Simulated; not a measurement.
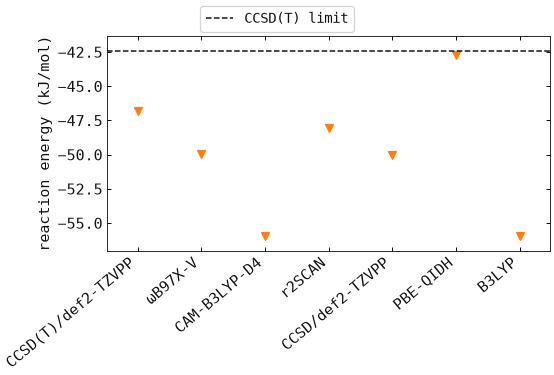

Electronic reaction energy of CH₅BClN (NCBCl) + HF (F) → CH₅BFN (NCBF) + HCl (Cl) (SMILES in brackets) at several levels (functionals in def2-TZVPP unless a basis is named), isolated molecules at PBE0-D4 triple-zeta geometries, minima by their frequencies, no zero-point or thermal terms. The line is frozen-core CCSD(T) at the basis limit (MP2 extrapolated from triple and quadruple zeta, plus CCSD(T) less MP2 in a smaller set). PBE-QIDH holds a correlation term that converges slowly with the basis, so part of the distance to the limit is basis error. No dispersion term is added to r2SCAN, PBE-QIDH and B3LYP. The distance of CCSD(T)/def2-TZVPP and CCSD/def2-TZVPP to the limit includes basis error. The limit lies 4.4 kJ/mol from CCSD(T)/def2-TZVPP, so the line itself is uncertain by a part of that.

What range do the values span, the line included?

From −56.0 kJ/mol (B3LYP) to −42.4 kJ/mol (CCSD(T) limit).

Give the values.

```csv
level,kJ/mol,less CCSD(T) limit
CCSD(T)/def2-TZVPP,−46.8,−4.4
ωB97X-V,−50.0,−7.5
CAM-B3LYP-D4,−56.0,−13.6
r2SCAN,−48.0,−5.6
CCSD/def2-TZVPP,−50.0,−7.6
PBE-QIDH,−42.8,−0.3
B3LYP,−56.0,−13.6
CCSD(T) limit,−42.4,0.0
```

Note: one conformer of each flexible molecule.
